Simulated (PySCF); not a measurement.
The calculation's input:

```
{"job": {"kind": "nmr", "xc": "PBE0", "basis": "pcSseg-1"}, "charge": 0, "multiplicity": 1}
C      2.401112     0.715720     0.519727
O      1.703125    -0.333308     1.115122
Si     1.145846    -1.696446     0.425503
C     -0.012721    -1.379188    -1.030362
C     -0.982593    -0.467293    -1.081972
Si    -1.478990     0.713993     0.297831
N     -2.833192     1.551034    -0.376956
H      1.851986     1.118454    -0.335078
H      2.530687     1.502579     1.264388
H      3.385102     0.382642     0.178501
H      2.256311    -2.506291    -0.102993
H      0.508892    -2.281945     1.596292
H      0.142551    -2.002729    -1.908285
H     -1.556620    -0.379524    -2.001617
H     -0.512004     1.785361     0.548048
H     -1.751405    -0.040392     1.532659
H     -3.572234     1.014260    -0.802064
H     -3.234613     2.309390     0.149601
```

Run with:

```sh
OMP_NUM_THREADS=1 python probes_run.py task.json out
```

Geometry: GFN2-xTB.

Computed with PySCF, PBE0/pcSseg-1, SCF density, gas phase, non-relativistic.

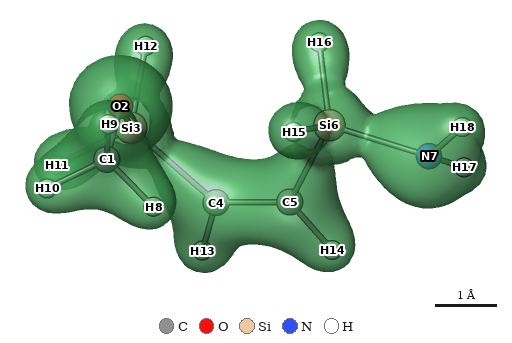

C3H11NOSi2 (SMILES CO[SiH2]/C=C\[SiH2]N). Isosurface of the electron density at 0.6 e/Å³ (green), seen from one side.

**How is the density connected at this value?**

At this value the surface is in one piece. It bridges the sampled C–C (1.33 Å), C–O (1.39 Å), Si–O (1.63 Å) and Si–N (1.73 Å) contacts, where the density stays above the isovalue. On the grid the lowest density along these lines, outside the cores, is 2.3 e/Å³ (C–C, 1.33 Å), 1.8 e/Å³ (C–O, 1.39 Å), 0.99 e/Å³ (Si–O, 1.63 Å) and 0.91 e/Å³ (Si–N, 1.73 Å).

Cost: the PBE0/pcSseg-1 NMR shielding run behind this (18 atoms in its input) needed 66 s on one thread of Arm Neoverse N1, with a peak memory of 0.84 GiB. The host was shared with other jobs, which can slow a run.
